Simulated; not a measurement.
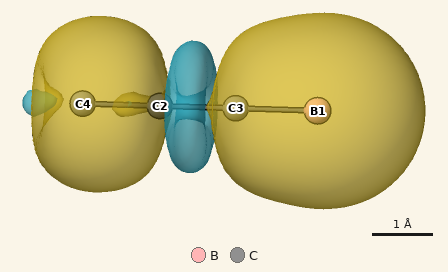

Figure 1: C3B (quartet). Isosurfaces of the spin density (α minus β) at +0.015 (yellow) and −0.015 e/Å³ (cyan), seen from one side.

Geometry: PBE-D4/def2-TZVP.

Theory: UKS PBE0-D4/def2-TZVP.

Describe the spin distribution.

The unpaired spin (3 electrons) lies mostly on B1 (about 1.6), C4 (about 0.7), C3 (about 0.4) and C2 (about 0.2), in electrons by Hirshfeld's partition.

Time and hardware: the PBE0-D4/def2-TZVP single point behind this (4 atoms in its input) took 1.7 s of wall time on 4 threads of Arm Neoverse V1. The host was shared, so the time is rough. The program was a development build.
